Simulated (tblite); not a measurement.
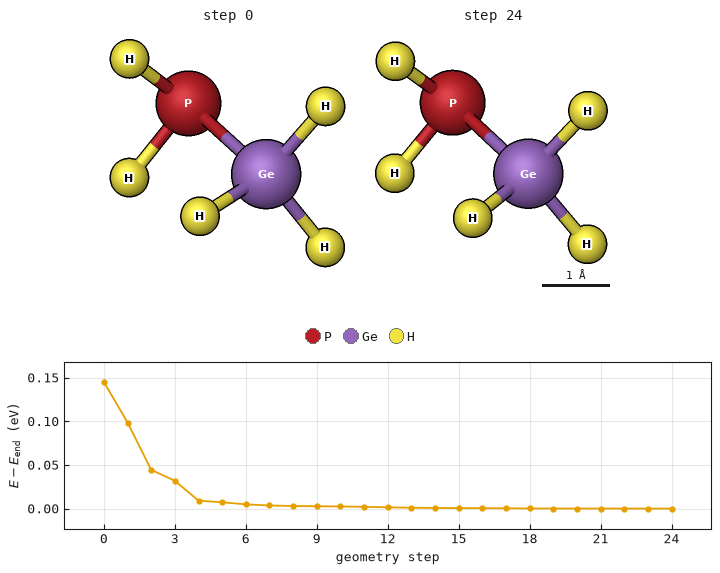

First and last geometry of a relaxation of GeH₃PH₂, with the history of the run. A ball-and-stick model, seen from a free direction.

All numbers below come from GFN2-xTB geometry optimisation, gas phase (tblite). 

**What do the curves and the structures tell?**

It converged. Over 24 geometry steps the energy falls by 0.145 eV. The atom that moves furthest after the best rigid fit is an H atom (0.13 Å). Largest moves by element: H 0.13 Å, Ge 0.05 Å, P 0.02 Å. Some distances before and after: Ge–H 1.559 → 1.498 Å, H–P 1.450 → 1.389 Å, Ge–P 2.302 → 2.286 Å. Among the angles between lasting bonds that change: P–Ge–H 109.2° → 116.1°, H–Ge–H 110.0° → 106.1°, H–Ge–H 109.4° → 106.0°. Cost: 0.05 s on 1 thread of Arm Neoverse V2, with other jobs on the host.

| step | E − E(0), eV |
| --- | --- |
| 0 | 0.0000 |
| 1 | -0.0464 |
| 2 | -0.1007 |
| 3 | -0.1131 |
| 4 | -0.1359 |
| 5 | -0.1378 |
| 6 | -0.1402 |
| 7 | -0.1415 |
| 8 | -0.1421 |
| 9 | -0.1423 |
| 10 | -0.1426 |
| 11 | -0.1430 |
| 12 | -0.1436 |
| 13 | -0.1441 |
| 14 | -0.1443 |
| 15 | -0.1445 |
| 16 | -0.1446 |
| 17 | -0.1447 |
| 18 | -0.1449 |
| 19 | -0.1449 |
| 20 | -0.1450 |
| 21 | -0.1450 |
| 22 | -0.1450 |
| 23 | -0.1450 |
| 24 | -0.1450 |
